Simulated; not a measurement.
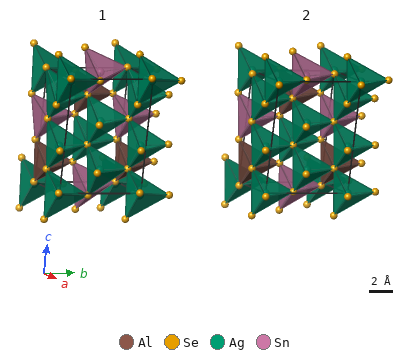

Two geometries of crystalline AlAg$_{3}$SnSe$_{5}$ (a generated structure, set up in P1) (coarse preliminary run), drawn at one scale. One is the start of a relaxation, the other its converged end. Style: polyhedral. Shown: the cell of the calculation, slightly off an axis.

Computed with DFT PBE, scalar-relativistic, plane waves, PAW. (plane-wave cutoff 420 eV; k-point mesh 2 × 2 × 2; occupations gaussian; smearing width 0.1 eV; mesh shifted by (0.5, 0.5, 0.5); no spin polarisation; cell and atoms relaxed; force threshold 0.04 eV/Å; at most 50 steps)

Which of the two is the end point?

Structure 1 is the relaxed one. Case: elements placed on the zinc blende lattice with unlike neighbours. After 5 accepted moves (6 points after the start) the energy has fallen by 66.6 meV per atom. Largest force component: 1.2 eV/Å at the start, 0.037 eV/Å at the end. The pressure goes from 1.37 to 0.05 GPa. At 1 point the geometry stayed and the basis and grid were re-selected for the new cell (energy shift of 0.1 meV per atom at most each time). The atom that moves furthest relative to the cell is an Ag atom (0.42 Å along [−3 0 2]). Largest moves by element: Ag 0.42 Å, Se 0.36 Å, Sn 0.25 Å, Al 0.18 Å. The drawn cell changes as follows: a = b 7.326 → 7.254 Å (−1.0 %), c 11.190 → 11.392 Å (+1.8 %), α 83.7° → 84.7°, β 70.9° → 71.9°, γ 70.5° → 73.2°; the volume changes by +1.9 %. Near-neighbour distances that change, for instance: Ag–Se 2.579 → 2.874 Å, Al–Se 2.638 → 2.347 Å, Ag–Se 2.573 → 2.852 Å, Al–Se 2.620 → 2.432 Å. Among the angles between lasting bonds that change: Se–Ag–Se 108.1° → 85.8°, Ag–Se–Ag 109.1° → 88.5°, Ag–Se–Ag 109.5° → 128.3°. The space group stays P1 (No. 1).

The PBE cell relaxation behind this (20 atoms in its input) needed 36 s (wall time) on 4 threads of AMD EPYC 9R45 (Zen 5), with a peak memory of 2.2 GiB. Launch command: `dft run input.yaml --threads 4 --pin off --max-ram 9216MiB --backend cpu --events-out ev --progress --plain --runs-dir out`. The host was shared with other jobs. The program was a development build.
